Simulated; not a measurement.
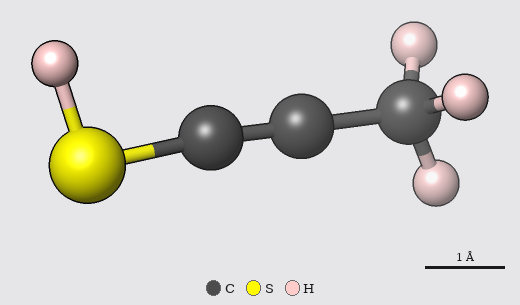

C$_{3}$H$_{4}$S, before the relaxation. Style: ball-and-stick. Shown at a tilt.

The start comes from PBE-D4/def2-SVP.

The calculation used an electronic-structure code, RKS PBE0-D4/def2-TZVP.

The input:
```yaml
crystal:
  periodic: [false, false, false]
  atoms:
    - {symbol: C, position_ang: [0.111060, 1.407878, -0.496456]}
    - {symbol: C, position_ang: [0.130510, 0.052776, 0.034160]}
    - {symbol: C, position_ang: [0.142088, -1.094099, 0.475316]}
    - {symbol: S, position_ang: [0.295903, -2.649769, 1.131252]}
    - {symbol: H, position_ang: [1.143336, 1.805417, -0.597425]}
    - {symbol: H, position_ang: [-0.453255, 2.107986, 0.155760]}
    - {symbol: H, position_ang: [-0.349948, 1.440820, -1.506402]}
    - {symbol: H, position_ang: [-0.927494, -3.128009, 0.747996]}
basis:
  gaussian: {orbitals: def2-TZVP}
hamiltonian: {xc: pbe0, dispersion: d4}
relax: {f_tol: 0.005, max_steps: 150}
```

### What does the optimiser find from here?

Over 4 accepted moves (5 points after the start) the energy falls by 5.23 kJ/mol. The largest force component goes from 1.8 to 0.0043 eV/Å. The line search rejected the trial step at point 3 of the run, counted from 0. The largest move after the best rigid fit is that of H8, 0.046 Å. Largest moves by element: H 0.046 Å, S 0.034 Å, C 0.019 Å. Some distances before and after: C2–C3 1.229 → 1.206 Å, S4–H8 1.368 → 1.346 Å, C1–H5 1.111 → 1.093 Å, C3–S4 1.695 → 1.680 Å. The run took of the order of 60 core-seconds on a shared host.

The structure at the end:

```xyz
8

C     0.1107    1.3968   -0.4936
C     0.1301    0.0478    0.0330
C     0.1392   -1.0776    0.4655
S     0.2898   -2.6178    1.1204
H     1.1291    1.7825   -0.5894
H    -0.4474    2.0757    0.1563
H    -0.3463    1.4214   -1.4862
H    -0.9131   -3.0857    0.7382
```
